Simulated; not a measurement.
## Molecular dynamics of BNH$_{5}$Cl (part 1 of 3)

The run: molecular dynamics of BNH$_{5}$Cl. Method and program: RKS PBE0-D4/def2-SVP.

It belongs to a series of runs on one base structure; here: dynamics from the highest image of the converged band.

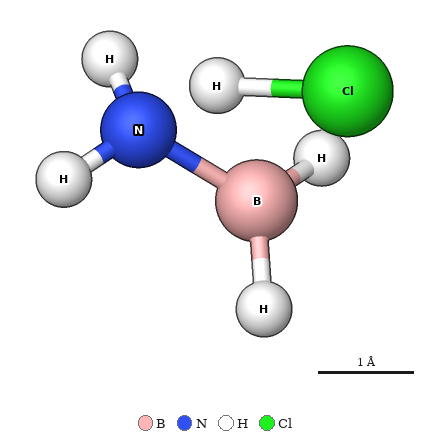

Fig. 1: The input geometry (ball-and-stick view, seen at a tilt). Bond lengths as drawn: B–H 1.20 Å, B–N 1.49 Å, Cl–H 1.49 Å and H–N 1.02 Å.

## The input
```yaml
crystal:
  periodic: [false, false, false]
  atoms:
    - { symbol: B, position_ang: [-0.006825, 0.046549, 0.268671] }
    - { symbol: "N", position_ang: [-0.006274, 0.034255, 1.75905] }
    - { symbol: H, position_ang: [-0.802201, -0.376894, 2.238242] }
    - { symbol: H, position_ang: [0.867235, -0.161529, 2.239453] }
    - { symbol: H, position_ang: [1.062035, 0.027756, -0.281225] }
    - { symbol: H, position_ang: [-1.033419, -0.245943, -0.2841] }
    - { symbol: Cl, position_ang: [-0.320722, 2.454661, 0.513512] }
    - { symbol: H, position_ang: [-0.180328, 1.383443, 1.542496] }
basis:
  gaussian: { orbitals: def2-SVP }
hamiltonian:
  xc: pbe0
  dispersion: d4
md:
  timestep: 0.5
  n_steps: 200
  ensemble: nve
  temperature: 300.0
  initial_velocities: maxwell_boltzmann
  seed: 2827
```

Launch command:
```bash
dft run input.yaml --threads 1 --pin off --max-ram 2048MiB --backend cpu --events-out ev --progress --plain --runs-dir out
```

## Output
```
Engine: dft, x86_64-unknown-linux-gnu
Functional definition: PBE0
  parameter a = 0.25
  parameter kappa = 0.804
  parameter beta = 0.06672455060314922
  exchange = (1 - a)*pbe_x(kappa = kappa, mu = beta*pi^2/3) + a*exact_x
  correlation = pbe_c(beta = beta)
771 factors; integrals over basis functions are off by at most 3.8e-4 eV
mean field evaluation 1: about -14754.9455 eV, gradient 4.0e1 eV
mean field evaluation 2: about -14752.6639 eV, gradient 5.1e1 eV
mean field evaluation 4: about -14758.2861 eV, gradient 1.2e0 eV
mean field evaluation 8: about -14758.3154 eV, gradient 1.6e-2 eV
mean field -14758.31543820 eV, -542.3580888084 hartree, gradient 3.7e-5 eV, S^2 0.000000; 0 other end points of the search recorded, 0 dependent functions left out
the calculation of the forces begins
reference -14758.31545933 eV, -542.3580895848 hartree; 17, 17 occupied and 54, 54 virtual orbitals, 771 factors
md step     0: t =     0.00 fs  T =   300.0 K  F+E_penalty+E_count = -14758.41151495 eV  E_kin = 0.232668 eV  conserved = -14758.17884695 eV  (23 SCF iters)
these checks for a lower state are left out or cut short: starts, cluster_reference, orbital_swaps, neighbouring_geometries, increment
771 factors; integrals over basis functions are off by at most 3.6e-4 eV
mean field evaluation 16: about -14758.2812 eV, gradient 2.6e-3 eV
mean field -14758.30769432 eV, -542.3578042261 hartree, gradient 9.1e-6 eV, S^2 0.000000; 0 other end points of the search recorded, 0 dependent functions left out
the calculation of the forces begins
reference -14758.30771544 eV, -542.3578050022 hartree; 17, 17 occupied and 54, 54 virtual orbitals, 771 factors
md step     1: t =     0.50 fs  T =   290.2 K  F+E_penalty+E_count = -14758.40376923 eV  E_kin = 0.225072 eV  conserved = -14758.17869709 eV  (29 SCF iters, 3 dispersion substeps)
[... from here on the SCF iterations and repeated set-up lines of each step are left out, up to the last step ...]
md step     2: t =     1.00 fs  T =   263.5 K  F+E_penalty+E_count = -14758.38264454 eV  E_kin = 0.204322 eV  conserved = -14758.17832298 eV  (30 SCF iters, 3 dispersion substeps)
md step     3: t =     1.50 fs  T =   227.0 K  F+E_penalty+E_count = -14758.35392237 eV  E_kin = 0.176061 eV  conserved = -14758.17786119 eV  (30 SCF iters, 3 dispersion substeps)
md step     4: t =     2.00 fs  T =   189.9 K  F+E_penalty+E_count = -14758.32475103 eV  E_kin = 0.147265 eV  conserved = -14758.17748600 eV  (31 SCF iters, 3 dispersion substeps)
md step     5: t =     2.50 fs  T =   159.4 K  F+E_penalty+E_count = -14758.30097649 eV  E_kin = 0.123658 eV  conserved = -14758.17731881 eV  (23 SCF iters, 3 dispersion substeps)
md step     6: t =     3.00 fs  T =   139.1 K  F+E_penalty+E_count = -14758.28527659 eV  E_kin = 0.107912 eV  conserved = -14758.17736417 eV  (24 SCF iters, 3 dispersion substeps)
md step     7: t =     3.50 fs  T =   128.3 K  F+E_penalty+E_count = -14758.27705243 eV  E_kin = 0.099529 eV  conserved = -14758.17752334 eV  (24 SCF iters, 3 dispersion substeps)
md step     8: t =     4.00 fs  T =   124.1 K  F+E_penalty+E_count = -14758.27388357 eV  E_kin = 0.096210 eV  conserved = -14758.17767318 eV  (24 SCF iters, 3 dispersion substeps)
md step     9: t =     4.50 fs  T =   123.3 K  F+E_penalty+E_count = -14758.27340422 eV  E_kin = 0.095664 eV  conserved = -14758.17773987 eV  (31 SCF iters, 3 dispersion substeps)
md step    10: t =     5.00 fs  T =   124.8 K  F+E_penalty+E_count = -14758.27447832 eV  E_kin = 0.096755 eV  conserved = -14758.17772286 eV  (31 SCF iters, 3 dispersion substeps)
md step    11: t =     5.50 fs  T =   128.4 K  F+E_penalty+E_count = -14758.27728396 eV  E_kin = 0.099615 eV  conserved = -14758.17766881 eV  (31 SCF iters, 3 dispersion substeps)
md step    12: t =     6.00 fs  T =   135.4 K  F+E_penalty+E_count = -14758.28264411 eV  E_kin = 0.105012 eV  conserved = -14758.17763199 eV  (31 SCF iters, 3 dispersion substeps)
md step    13: t =     6.50 fs  T =   146.4 K  F+E_penalty+E_count = -14758.29119417 eV  E_kin = 0.113548 eV  conserved = -14758.17764644 eV  (31 SCF iters, 3 dispersion substeps)
md step    14: t =     7.00 fs  T =   161.3 K  F+E_penalty+E_count = -14758.30283405 eV  E_kin = 0.125118 eV  conserved = -14758.17771607 eV  (30 SCF iters, 3 dispersion substeps)
md step    15: t =     7.50 fs  T =   179.0 K  F+E_penalty+E_count = -14758.31663230 eV  E_kin = 0.138811 eV  conserved = -14758.17782139 eV  (30 SCF iters, 3 dispersion substeps)
md step    16: t =     8.00 fs  T =   197.5 K  F+E_penalty+E_count = -14758.33110539 eV  E_kin = 0.153173 eV  conserved = -14758.17793285 eV  (25 SCF iters, 3 dispersion substeps)
md step    17: t =     8.50 fs  T =   214.9 K  F+E_penalty+E_count = -14758.34467531 eV  E_kin = 0.166652 eV  conserved = -14758.17802291 eV  (30 SCF iters, 3 dispersion substeps)
md step    18: t =     9.00 fs  T =   229.6 K  F+E_penalty+E_count = -14758.35611009 eV  E_kin = 0.178036 eV  conserved = -14758.17807435 eV  (30 SCF iters, 3 dispersion substeps)
md step    19: t =     9.50 fs  T =   240.8 K  F+E_penalty+E_count = -14758.36481629 eV  E_kin = 0.186734 eV  conserved = -14758.17808267 eV  (30 SCF iters, 3 dispersion substeps)
md step    20: t =    10.00 fs  T =   248.7 K  F+E_penalty+E_count = -14758.37091540 eV  E_kin = 0.192855 eV  conserved = -14758.17805994 eV  (30 SCF iters, 3 dispersion substeps)
md step    21: t =    10.50 fs  T =   254.0 K  F+E_penalty+E_count = -14758.37503380 eV  E_kin = 0.196996 eV  conserved = -14758.17803776 eV  (30 SCF iters, 3 dispersion substeps)
md step    22: t =    11.00 fs  T =   257.5 K  F+E_penalty+E_count = -14758.37778143 eV  E_kin = 0.199726 eV  conserved = -14758.17805563 eV  (30 SCF iters, 3 dispersion substeps)
md step    23: t =    11.50 fs  T =   259.2 K  F+E_penalty+E_count = -14758.37912693 eV  E_kin = 0.200999 eV  conserved = -14758.17812801 eV  (29 SCF iters, 3 dispersion substeps)
md step    24: t =    12.00 fs  T =   257.8 K  F+E_penalty+E_count = -14758.37816634 eV  E_kin = 0.199950 eV  conserved = -14758.17821661 eV  (29 SCF iters, 3 dispersion substeps)
md step    25: t =    12.50 fs  T =   252.0 K  F+E_penalty+E_count = -14758.37368159 eV  E_kin = 0.195435 eV  conserved = -14758.17824704 eV  (29 SCF iters, 3 dispersion substeps)
md step    26: t =    13.00 fs  T =   241.2 K  F+E_penalty+E_count = -14758.36524502 eV  E_kin = 0.187080 eV  conserved = -14758.17816536 eV  (29 SCF iters, 3 dispersion substeps)
md step    27: t =    13.50 fs  T =   227.0 K  F+E_penalty+E_count = -14758.35404693 eV  E_kin = 0.176064 eV  conserved = -14758.17798282 eV  (30 SCF iters, 3 dispersion substeps)
md step    28: t =    14.00 fs  T =   212.8 K  F+E_penalty+E_count = -14758.34278679 eV  E_kin = 0.165021 eV  conserved = -14758.17776544 eV  (30 SCF iters, 3 dispersion substeps)
md step    29: t =    14.50 fs  T =   202.6 K  F+E_penalty+E_count = -14758.33473703 eV  E_kin = 0.157151 eV  conserved = -14758.17758620 eV  (30 SCF iters, 3 dispersion substeps)
md step    30: t =    15.00 fs  T =   200.1 K  F+E_penalty+E_count = -14758.33264663 eV  E_kin = 0.155160 eV  conserved = -14758.17748691 eV  (30 SCF iters, 3 dispersion substeps)
md step    31: t =    15.50 fs  T =   207.0 K  F+E_penalty+E_count = -14758.33804745 eV  E_kin = 0.160571 eV  conserved = -14758.17747659 eV  (30 SCF iters, 3 dispersion substeps)
md step    32: t =    16.00 fs  T =   223.7 K  F+E_penalty+E_count = -14758.35104613 eV  E_kin = 0.173498 eV  conserved = -14758.17754860 eV  (30 SCF iters, 3 dispersion substeps)
md step    33: t =    16.50 fs  T =   248.5 K  F+E_penalty+E_count = -14758.37038549 eV  E_kin = 0.192692 eV  conserved = -14758.17769366 eV  (25 SCF iters, 3 dispersion substeps)
md step    34: t =    17.00 fs  T =   278.1 K  F+E_penalty+E_count = -14758.39360587 eV  E_kin = 0.215710 eV  conserved = -14758.17789592 eV  (30 SCF iters, 3 dispersion substeps)
md step    35: t =    17.50 fs  T =   308.5 K  F+E_penalty+E_count = -14758.41734964 eV  E_kin = 0.239228 eV  conserved = -14758.17812146 eV  (30 SCF iters, 3 dispersion substeps)
md step    36: t =    18.00 fs  T =   334.8 K  F+E_penalty+E_count = -14758.43795504 eV  E_kin = 0.259641 eV  conserved = -14758.17831387 eV  (30 SCF iters, 3 dispersion substeps)
md step    37: t =    18.50 fs  T =   353.3 K  F+E_penalty+E_count = -14758.45237547 eV  E_kin = 0.273968 eV  conserved = -14758.17840779 eV  (30 SCF iters, 3 dispersion substeps)
md step    38: t =    19.00 fs  T =   362.1 K  F+E_penalty+E_count = -14758.45919279 eV  E_kin = 0.280833 eV  conserved = -14758.17836009 eV  (30 SCF iters, 3 dispersion substeps)
md step    39: t =    19.50 fs  T =   362.4 K  F+E_penalty+E_count = -14758.45924456 eV  E_kin = 0.281062 eV  conserved = -14758.17818273 eV  (30 SCF iters, 3 dispersion substeps)
md step    40: t =    20.00 fs  T =   357.7 K  F+E_penalty+E_count = -14758.45539550 eV  E_kin = 0.277447 eV  conserved = -14758.17794800 eV  (29 SCF iters, 3 dispersion substeps)
md step    41: t =    20.50 fs  T =   352.8 K  F+E_penalty+E_count = -14758.45140406 eV  E_kin = 0.273652 eV  conserved = -14758.17775181 eV  (29 SCF iters, 3 dispersion substeps)
md step    42: t =    21.00 fs  T =   351.7 K  F+E_penalty+E_count = -14758.45044736 eV  E_kin = 0.272789 eV  conserved = -14758.17765786 eV  (29 SCF iters, 3 dispersion substeps)
md step    43: t =    21.50 fs  T =   356.5 K  F+E_penalty+E_count = -14758.45412771 eV  E_kin = 0.276456 eV  conserved = -14758.17767159 eV  (29 SCF iters, 3 dispersion substeps)
md step    44: t =    22.00 fs  T =   367.0 K  F+E_penalty+E_count = -14758.46235616 eV  E_kin = 0.284594 eV  conserved = -14758.17776213 eV  (29 SCF iters, 3 dispersion substeps)
md step    45: t =    22.50 fs  T =   381.5 K  F+E_penalty+E_count = -14758.47380766 eV  E_kin = 0.295906 eV  conserved = -14758.17790190 eV  (29 SCF iters, 3 dispersion substeps)
md step    46: t =    23.00 fs  T =   397.5 K  F+E_penalty+E_count = -14758.48639109 eV  E_kin = 0.308315 eV  conserved = -14758.17807638 eV  (29 SCF iters, 3 dispersion substeps)
md step    47: t =    23.50 fs  T =   411.7 K  F+E_penalty+E_count = -14758.49755554 eV  E_kin = 0.319292 eV  conserved = -14758.17826317 eV  (29 SCF iters, 3 dispersion substeps)
md step    48: t =    24.00 fs  T =   420.7 K  F+E_penalty+E_count = -14758.50469471 eV  E_kin = 0.326284 eV  conserved = -14758.17841078 eV  (29 SCF iters, 3 dispersion substeps)
md step    49: t =    24.50 fs  T =   422.3 K  F+E_penalty+E_count = -14758.50592786 eV  E_kin = 0.327481 eV  conserved = -14758.17844650 eV  (29 SCF iters, 3 dispersion substeps)
md step    50: t =    25.00 fs  T =   416.2 K  F+E_penalty+E_count = -14758.50113847 eV  E_kin = 0.322823 eV  conserved = -14758.17831560 eV  (29 SCF iters, 3 dispersion substeps)
md step    51: t =    25.50 fs  T =   405.7 K  F+E_penalty+E_count = -14758.49269781 eV  E_kin = 0.314665 eV  conserved = -14758.17803282 eV  (25 SCF iters, 3 dispersion substeps)
md step    52: t =    26.00 fs  T =   396.4 K  F+E_penalty+E_count = -14758.48514159 eV  E_kin = 0.307434 eV  conserved = -14758.17770738 eV  (27 SCF iters, 3 dispersion substeps)
md step    53: t =    26.50 fs  T =   394.5 K  F+E_penalty+E_count = -14758.48348844 eV  E_kin = 0.305988 eV  conserved = -14758.17750033 eV  (28 SCF iters, 3 dispersion substeps)
md step    54: t =    27.00 fs  T =   404.0 K  F+E_penalty+E_count = -14758.49087046 eV  E_kin = 0.313351 eV  conserved = -14758.17751900 eV  (27 SCF iters, 3 dispersion substeps)
md step    55: t =    27.50 fs  T =   424.6 K  F+E_penalty+E_count = -14758.50699991 eV  E_kin = 0.329270 eV  conserved = -14758.17772972 eV  (28 SCF iters, 3 dispersion substeps)
md step    56: t =    28.00 fs  T =   452.2 K  F+E_penalty+E_count = -14758.52868551 eV  E_kin = 0.350705 eV  conserved = -14758.17798033 eV  (29 SCF iters, 3 dispersion substeps)
md step    57: t =    28.50 fs  T =   482.1 K  F+E_penalty+E_count = -14758.55203736 eV  E_kin = 0.373910 eV  conserved = -14758.17812691 eV  (29 SCF iters, 3 dispersion substeps)
md step    58: t =    29.00 fs  T =   511.1 K  F+E_penalty+E_count = -14758.57456260 eV  E_kin = 0.396418 eV  conserved = -14758.17814476 eV  (29 SCF iters, 3 dispersion substeps)
md step    59: t =    29.50 fs  T =   538.2 K  F+E_penalty+E_count = -14758.59556701 eV  E_kin = 0.417442 eV  conserved = -14758.17812459 eV  (28 SCF iters, 3 dispersion substeps)
md step    60: t =    30.00 fs  T =   563.1 K  F+E_penalty+E_count = -14758.61490768 eV  E_kin = 0.436737 eV  conserved = -14758.17817019 eV  (28 SCF iters, 3 dispersion substeps)
md step    61: t =    30.50 fs  T =   584.4 K  F+E_penalty+E_count = -14758.63154207 eV  E_kin = 0.453239 eV  conserved = -14758.17830342 eV  (28 SCF iters, 3 dispersion substeps)
md step    62: t =    31.00 fs  T =   599.3 K  F+E_penalty+E_count = -14758.64323636 eV  E_kin = 0.464781 eV  conserved = -14758.17845555 eV  (28 SCF iters, 3 dispersion substeps)
md step    63: t =    31.50 fs  T =   604.8 K  F+E_penalty+E_count = -14758.64758713 eV  E_kin = 0.469057 eV  conserved = -14758.17853002 eV  (29 SCF iters, 3 dispersion substeps)
md step    64: t =    32.00 fs  T =   599.6 K  F+E_penalty+E_count = -14758.64347434 eV  E_kin = 0.465009 eV  conserved = -14758.17846574 eV  (29 SCF iters, 3 dispersion substeps)
md step    65: t =    32.50 fs  T =   585.0 K  F+E_penalty+E_count = -14758.63198762 eV  E_kin = 0.453725 eV  conserved = -14758.17826267 eV  (29 SCF iters, 3 dispersion substeps)
md step    66: t =    33.00 fs  T =   565.3 K  F+E_penalty+E_count = -14758.61642206 eV  E_kin = 0.438451 eV  conserved = -14758.17797119 eV  (29 SCF iters, 3 dispersion substeps)
md step    67: t =    33.50 fs  T =   546.4 K  F+E_penalty+E_count = -14758.60146867 eV  E_kin = 0.423796 eV  conserved = -14758.17767280 eV  (29 SCF iters, 3 dispersion substeps)
md step    68: t =    34.00 fs  T =   534.4 K  F+E_penalty+E_count = -14758.59190235 eV  E_kin = 0.414440 eV  conserved = -14758.17746267 eV  (30 SCF iters, 3 dispersion substeps)
md step    69: t =    34.50 fs  T =   533.3 K  F+E_penalty+E_count = -14758.59107102 eV  E_kin = 0.413642 eV  conserved = -14758.17742894 eV  (25 SCF iters, 3 dispersion substeps)
md step    70: t =    35.00 fs  T =   544.0 K  F+E_penalty+E_count = -14758.59955158 eV  E_kin = 0.421933 eV  conserved = -14758.17761827 eV  (29 SCF iters, 3 dispersion substeps)
md step    71: t =    35.50 fs  T =   562.8 K  F+E_penalty+E_count = -14758.61450833 eV  E_kin = 0.436514 eV  conserved = -14758.17799466 eV  (28 SCF iters, 3 dispersion substeps)
md step    72: t =    36.00 fs  T =   582.7 K  F+E_penalty+E_count = -14758.63034091 eV  E_kin = 0.451920 eV  conserved = -14758.17842051 eV  (28 SCF iters, 3 dispersion substeps)
md step    73: t =    36.50 fs  T =   595.9 K  F+E_penalty+E_count = -14758.64085467 eV  E_kin = 0.462165 eV  conserved = -14758.17868953 eV  (28 SCF iters, 3 dispersion substeps)
md step    74: t =    37.00 fs  T =   598.0 K  F+E_penalty+E_count = -14758.64237739 eV  E_kin = 0.463752 eV  conserved = -14758.17862583 eV  (27 SCF iters, 3 dispersion substeps)
md step    75: t =    37.50 fs  T =   590.7 K  F+E_penalty+E_count = -14758.63630661 eV  E_kin = 0.458097 eV  conserved = -14758.17820956 eV  (28 SCF iters, 3 dispersion substeps)
md step    76: t =    38.00 fs  T =   582.3 K  F+E_penalty+E_count = -14758.62924703 eV  E_kin = 0.451606 eV  conserved = -14758.17764131 eV  (27 SCF iters, 3 dispersion substeps)
md step    77: t =    38.50 fs  T =   583.6 K  F+E_penalty+E_count = -14758.62988989 eV  E_kin = 0.452634 eV  conserved = -14758.17725634 eV  (28 SCF iters, 3 dispersion substeps)
md step    78: t =    39.00 fs  T =   601.7 K  F+E_penalty+E_count = -14758.64398863 eV  E_kin = 0.466679 eV  conserved = -14758.17730931 eV  (23 SCF iters, 3 dispersion substeps)
md step    79: t =    39.50 fs  T =   635.4 K  F+E_penalty+E_count = -14758.67060296 eV  E_kin = 0.492813 eV  conserved = -14758.17778978 eV  (28 SCF iters, 3 dispersion substeps)
md step    80: t =    40.00 fs  T =   675.4 K  F+E_penalty+E_count = -14758.70226571 eV  E_kin = 0.523832 eV  conserved = -14758.17843376 eV  (27 SCF iters, 3 dispersion substeps)
md step    81: t =    40.50 fs  T =   709.2 K  F+E_penalty+E_count = -14758.72891343 eV  E_kin = 0.550000 eV  conserved = -14758.17891373 eV  (28 SCF iters, 3 dispersion substeps)
md step    82: t =    41.00 fs  T =   727.0 K  F+E_penalty+E_count = -14758.74284829 eV  E_kin = 0.563816 eV  conserved = -14758.17903257 eV  (28 SCF iters, 3 dispersion substeps)
md step    83: t =    41.50 fs  T =   726.0 K  F+E_penalty+E_count = -14758.74184145 eV  E_kin = 0.563051 eV  conserved = -14758.17879019 eV  (28 SCF iters, 3 dispersion substeps)
md step    84: t =    42.00 fs  T =   710.4 K  F+E_penalty+E_count = -14758.72928104 eV  E_kin = 0.550952 eV  conserved = -14758.17832913 eV  (28 SCF iters, 3 dispersion substeps)
md step    85: t =    42.50 fs  T =   688.9 K  F+E_penalty+E_count = -14758.71208518 eV  E_kin = 0.534248 eV  conserved = -14758.17783727 eV  (28 SCF iters, 3 dispersion substeps)
md step    86: t =    43.00 fs  T =   670.9 K  F+E_penalty+E_count = -14758.69780561 eV  E_kin = 0.520331 eV  conserved = -14758.17747491 eV  (28 SCF iters, 3 dispersion substeps)
md step    87: t =    43.50 fs  T =   663.7 K  F+E_penalty+E_count = -14758.69208760 eV  E_kin = 0.514749 eV  conserved = -14758.17733828 eV  (29 SCF iters, 3 dispersion substeps)
```

Time and hardware: the PBE0-D4/def2-SVP dynamics run behind this (8 atoms in its input) took 3.2 min on one thread of AMD EPYC 9R45 (Zen 5), with a peak memory of 0.14 GiB. The host was shared, so the time is rough. The program was a development build.
